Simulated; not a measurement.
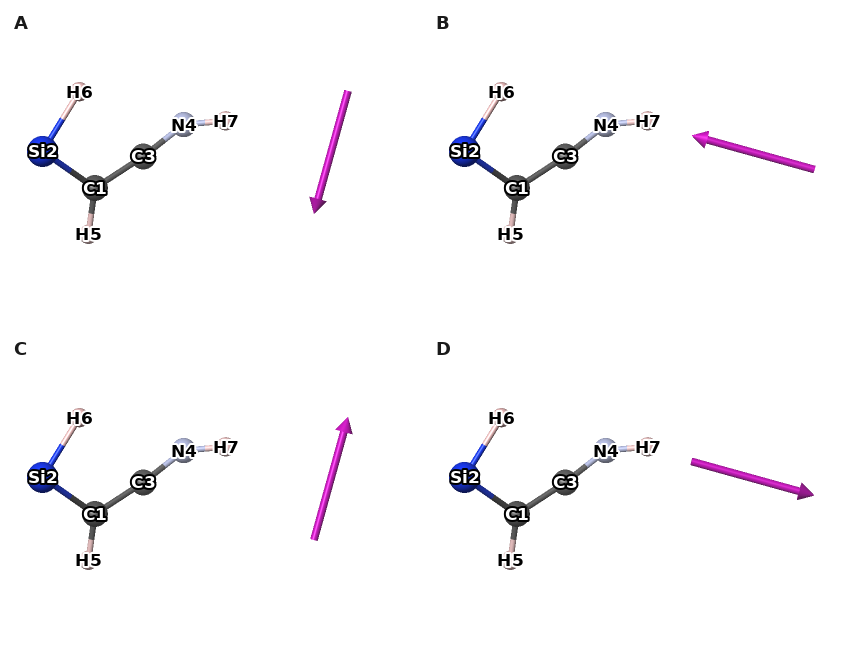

The same molecule four times, each with an arrow. The geometry was computed by an optimisation with PBE0-D4/def2-TZVP. No frequency run is at hand to confirm it as a minimum. Properties computed with RKS PBE0-D4/def2-TZVP.

**Which arrow points along the dipole moment, from the negative to the positive end?**

D. The dipole moment is 2.30 D; it points from the side of Si2 to the side of H7 (the outermost atoms at the two ends).

The PBE0-D4/def2-TZVP run behind this (7 atoms in its input) needed 23 s (wall time) on 2 threads of Arm Neoverse V2. The host was shared, so the time is rough. The program was a development build.
